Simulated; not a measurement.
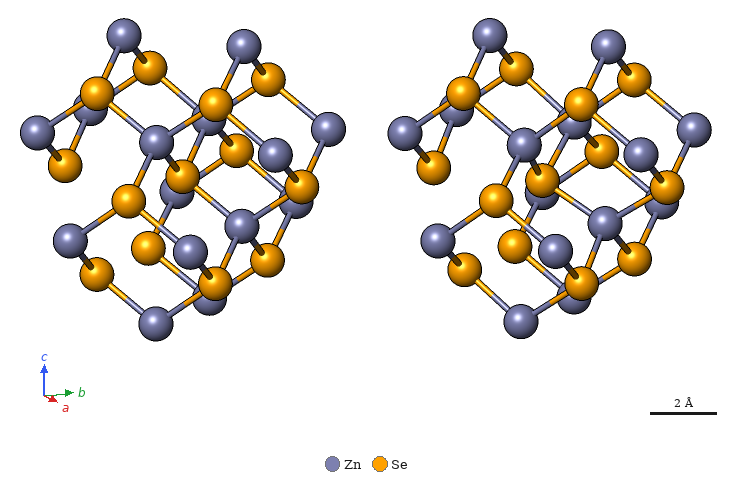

Two geometries of a defect cell of composition Zn₃₁Se₃₂, drawn at one scale. One is the start of a relaxation, the other its converged end. Style: ball-and-stick. Shown: the atoms within 5.0 Å of the atom that moves most (axes of the cell of the calculation (origin shifted)), slightly off an axis.

All numbers below come from DFT, PBEsol, PAW, plane waves. Set-up: plane-wave cutoff 420 eV; k-point mesh 1 × 1 × 1; mesh shifted by (0.25, 0.25, 0.25); no spin polarisation; atoms relaxed in a fixed cell; force threshold 0.03 eV/Å; at most 80 steps.

**Which one is relaxed?**

The right one is the relaxed one. The energy falls by 0.454 eV per cell of the calculation in 3 geometry steps. Largest force component: 0.53 eV/Å at the start, 0.018 eV/Å at the end. The atom that moves furthest is a Se atom (0.26 Å along [−1 −1 −1]). By element the largest moves are Se 0.26 Å, Zn 0.16 Å. The cell stays as it was. Near-neighbour distances that change, for instance: Se–Zn 2.396 → 2.476 Å, Se–Zn 2.467 → 2.408 Å, Se–Zn 2.503 → 2.448 Å, Se–Zn 2.401 → 2.449 Å. Among the angles between lasting bonds that change: Se–Zn–Se 109.3° → 118.6°, Se–Zn–Se 109.8° → 118.8°, Zn–Se–Zn 110.8° → 102.7°.

Run time: the PBEsol relaxation behind this (63 atoms in its input) took 14 s on one NVIDIA H100 GPU, with 4 threads of AMD EPYC 7R13. Launch command: `dft run in.yaml --threads 4 --pin off --max-ram 61750MiB --runs-dir r --events-out ev --progress --plain --backend cuda --devices 0, --max-vram 37GiB`. The host was shared, and the program was a development build.
